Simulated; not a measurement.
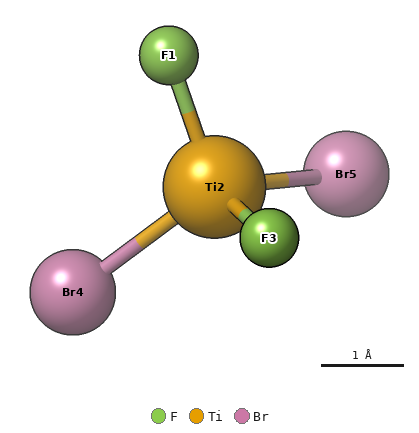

Figure 1. The structure as given in the input (ball-and-stick view, seen at an oblique angle; atoms are numbered from 1 in the order of the input). Sticks mark near contacts.

**Run report: TiBr2F2, single-point calculation**

- system: TiBr2F2, SMILES [F][Ti]([F])([Br])[Br]
- method: RKS TPSS/def2-SVP

The geometry comes from this level: PBE0-D4/def2-TZVP.

The input
```yaml
crystal:
  periodic: [false, false, false]
  atoms:
    - {symbol: F, position_ang: [0.058381, -0.357665, 1.772024]}
    - {symbol: Ti, position_ang: [0.092110, -0.105316, 0.050405]}
    - {symbol: F, position_ang: [1.422265, -1.041847, -0.561316]}
    - {symbol: Br, position_ang: [-1.910033, -0.730306, -0.882344]}
    - {symbol: Br, position_ang: [0.440819, 2.126649, -0.319208]}
basis:
  gaussian: {orbitals: def2-SVP}
hamiltonian: {xc: {name: TPSS}}
scf: {lower_state_search: light}
```

Run as:
```bash
dft run in.yaml --threads 8 --pin off --events-out ev --progress --plain --max-ram 18278MiB
```

What the program printed
```
Error: YAML parse error: error: line 11 column 19: hamiltonian.xc: no functional is named "TPSS"; the names, which are not case-sensitive, are SVWN5, SPW92, PBE, PBE0, PBEsol, revPBE, revPBE0, RPBE, rPW86-PBE, HSE06, wPBEh, LC-wPBE, HISS, HF, BLYP, B3LYP, B3LYP5, BHLYP, CAM-B3LYP, r2SCAN, r2SCANh, r2SCAN0, r2SCAN50, B97, wB97, wB97X, wB97X-V, B97M-V, wB97M-V, B2PLYP, B2GP-PLYP, PBE0-DH, PBE-QIDH
  --> <input>:11:19
   |
 9 | basis:
10 |   gaussian: {orbitals: def2-SVP}
11 | hamiltonian: {xc: {name: TPSS}}
   |                   ^ hamiltonian.xc: no functional is named "TPSS"; the names, which are not case-sensitive, are SVWN5, SPW92, PBE, PBE0, PBEsol, revPBE, revPBE0, RPBE, rPW86-PBE, HSE06, wPBEh, LC-wPBE, HISS, HF, BLYP, B3LYP, B3LYP5, BHLYP, CAM-B3LYP, r2SCAN, r2SCANh, r2SCAN0, r2SCAN50, B97, wB97, wB97X, wB97X-V, B97M-V, wB97M-V, B2PLYP, B2GP-PLYP, PBE0-DH, PBE-QIDH
12 | scf: {lower_state_search: light}
   |
```

What the run reported

| quantity | value |
| --- | --- |
| outcome | refused by the program |
| hardware | 8 threads of Arm Neoverse V2, 23 GiB of memory available, shared host |

What went wrong

This input holds a deliberate fault: method. The program refused the input: “YAML parse error: error: line 11 column 19: hamiltonian.xc: no functional is named "TPSS" …”

Timing: the run behind this (5 atoms in its input) lasted 0.05 s of wall time on 8 threads of Arm Neoverse V2. The machine was shared, so the time is rough. The program was a development build.
